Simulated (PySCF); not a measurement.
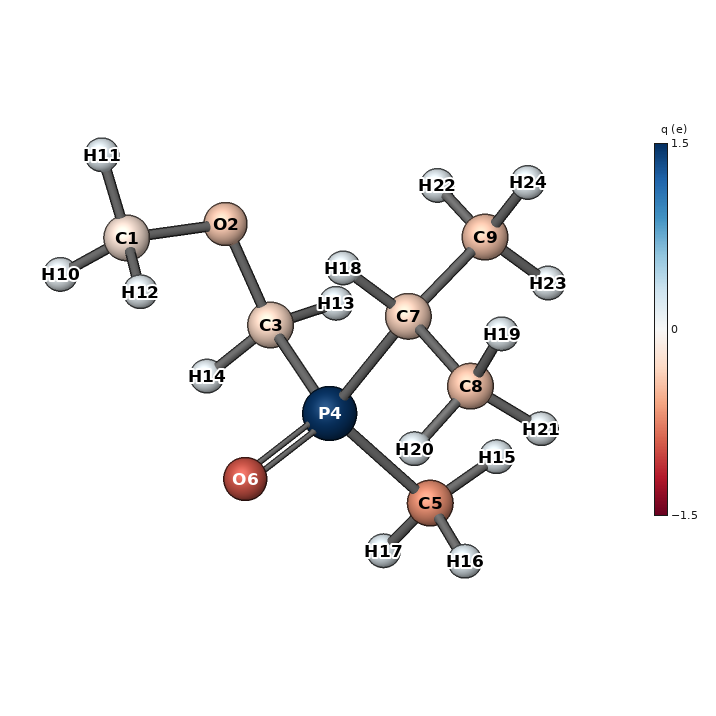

Atoms are coloured by their IAO charges. The computed structure is the end point of a GFN2-xTB optimisation. No frequency run is at hand to confirm it as a minimum. Level of theory: PBE0/pcSseg-1, gas phase (PySCF 2.14.0).

Give the IAO charges atom by atom.

```csv
atom,value (e)
C1,−0.21
O2,−0.39
C3,−0.30
P4,1.48
C5,−0.69
O6,−0.94
C7,−0.33
C8,−0.42
C9,−0.42
H10,0.13
H11,0.16
H12,0.14
H13,0.16
H14,0.14
H15,0.15
H16,0.17
H17,0.17
H18,0.15
H19,0.14
H20,0.16
H21,0.13
H22,0.15
H23,0.13
H24,0.15
```

The geometry is semi-empirical. Around P such bond lengths and angles can be off by a tenth of an ångström or more and by several degrees, and values that hang on the shape move with them.

Run time: the PBE0/pcSseg-1 NMR shielding run behind this (24 atoms in its input) took 2.6 min of wall time on one thread (processor not recorded).
